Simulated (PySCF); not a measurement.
CH9FGe2N2

Input

```
{"job": {"kind": "uv", "xc": "CAM-B3LYP", "basis": "def2-SVPD", "nstates": 8, "ntriplets": 3}, "charge": 0, "multiplicity": 1}
C     -2.367500    -0.505320    -0.349591
N     -1.827199     0.566673     0.469705
Ge    -0.077588     1.030779     0.496925
F      0.186089     2.330809    -0.752224
Ge     1.398739    -0.785250    -0.025499
N      3.077918    -0.164072     0.236609
H     -2.613695    -0.187368    -1.367832
H     -3.269348    -0.909428     0.116262
H     -1.624886    -1.304298    -0.409559
H     -2.486241     1.328458     0.553762
H      0.065945     1.927935     1.716960
H      1.148174    -1.350311    -1.425142
H      1.262898    -1.955783     0.917618
H      3.271496     0.757682    -0.131967
H      3.850785    -0.772516     0.003852
```

Launched as:

```sh
OMP_NUM_THREADS=1 python probes_run.py task.json out
```

Geometry: GFN2-xTB.

All numbers below come from PySCF, CAM-B3LYP/def2-SVPD, SCF density, gas phase.

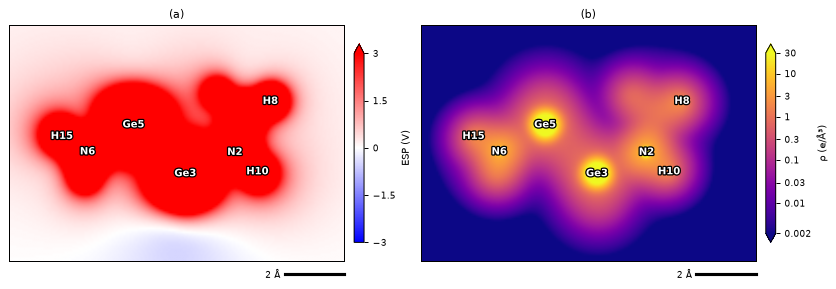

Figure 1. (a) molecular electrostatic potential; (b) electron density on the plane of atoms N2, Ge3 and Ge5.

Interpret the plot.

Answer. Atoms in the plane: N, Ge and H.
Ge–N (1.81 Å): ρ is about 1 e/Å³ halfway.
Ge–Ge (2.40 Å): ρ at the midpoint is about 0.62 e/Å³.
N–H (1.01 Å): the density is about 2.8 e/Å³ at the midpoint.
In this plane, outside the dense part of the molecule, the potential is most negative (−0.5 V) near H11, which lies off the plane.

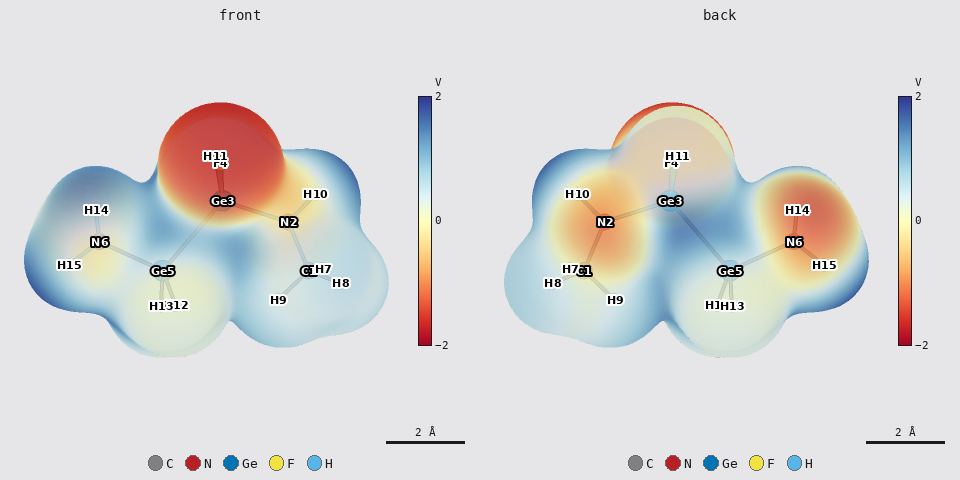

Figure 2. The electrostatic potential painted on the density surface at 0.002 e/bohr³, seen from the front and from behind; the colour scale runs from red (negative) to blue (positive).

Which sites attract a positive test charge, and which a negative one?

Answer. A positive charge is drawn to the negative regions and a negative charge to the positive ones. The most negative region (about −1.7 V) lies over F4, the most positive (about +1.7 V) over H10 and H15.

What dipole moment does the calculation give?

Answer. Its dipole moment is 2.22 D.

Cost: the TDDFT CAM-B3LYP/def2-SVPD run behind this (15 atoms in its input) took 1.7 min of wall time on one thread of AMD EPYC 7R43, with a peak memory of 1 GiB. The host was shared, so the time is rough.
